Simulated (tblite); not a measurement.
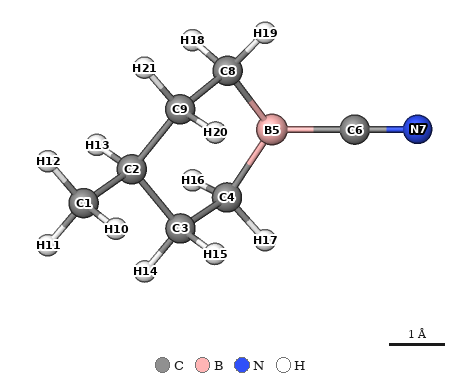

Starting structure of C$_{7}$H$_{12}$BN. A ball-and-stick model, seen at a tilt.

Theory: tblite, GFN2-xTB geometry optimisation, gas phase.

```xyz
21

C    -2.5072    0.0333    0.3410
C    -1.1041    0.2181   -0.2249
C    -0.4327   -1.1701   -0.4574
C     0.9542   -1.0331   -1.0953
B     1.8526   -0.0423   -0.2227
C     3.1509   -0.5173    0.4294
N     4.1370   -0.8722    0.9272
C     1.1718    1.3351    0.2081
C    -0.2387    1.0621    0.7552
H    -2.4944   -0.4979    1.3211
H    -3.1398   -0.5497   -0.3720
H    -3.0007    1.0238    0.4886
H    -1.1861    0.7513   -1.1772
H    -1.0755   -1.7657   -1.1500
H    -0.3692   -1.7162    0.5013
H     0.8618   -0.6383   -2.1064
H     1.4372   -2.0372   -1.1350
H     1.0968    1.9846   -0.6873
H     1.7804    1.8445    0.9807
H    -0.1586    0.5531    1.7445
H    -0.7446    2.0511    0.9307
```

### Where does the relaxation end?

The energy falls by 23.9 kJ/mol in 81 geometry steps. N7 moves most after the best rigid fit: 1.38 Å. Largest moves by element: N 1.38 Å, C 0.73 Å, H 0.50 Å, B 0.12 Å. Among the contacts that change: C1–H11 1.117 → 1.088 Å, C2–C3 1.559 → 1.530 Å, C1–H10 1.115 → 1.088 Å, B5–C8 1.596 → 1.572 Å. Among the angles between lasting bonds that change: B5–C8–C9 109.5° → 114.1°, H18–C8–H19 109.3° → 104.9°, C4–B5–C8 116.3° → 120.1°. Among other motions, torsion angles change about B5–C8 by about 35°, C4–B5 by about 35°. Cost: 0.47 s on 1 thread of Intel(R) Xeon(R) 6975P-C, on a shared host.

The structure at the end:

```xyz
21

C    -2.5664    0.1727    0.1026
C    -1.0736    0.2123   -0.2156
C    -0.5119   -1.2068   -0.3293
C     0.9518   -1.2111   -0.7844
B     1.8381   -0.0980   -0.1160
C     3.3536   -0.1903   -0.1940
N     4.4994   -0.2609   -0.2540
C     1.1623    1.1741    0.5135
C    -0.3178    0.9882    0.8656
H    -2.7380   -0.3292    1.0527
H    -3.1112   -0.3639   -0.6710
H    -2.9712    1.1802    0.1700
H    -0.9336    0.7220   -1.1761
H    -1.1188   -1.7860   -1.0296
H    -0.5861   -1.6929    0.6466
H     0.9844   -1.0068   -1.8626
H     1.3692   -2.2154   -0.6749
H     1.2456    1.9619   -0.2466
H     1.7014    1.5618    1.3817
H    -0.3968    0.4417    1.8086
H    -0.7892    1.9632    1.0125
```

The end point in the same view:

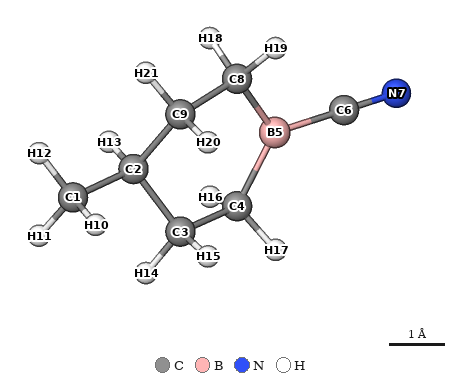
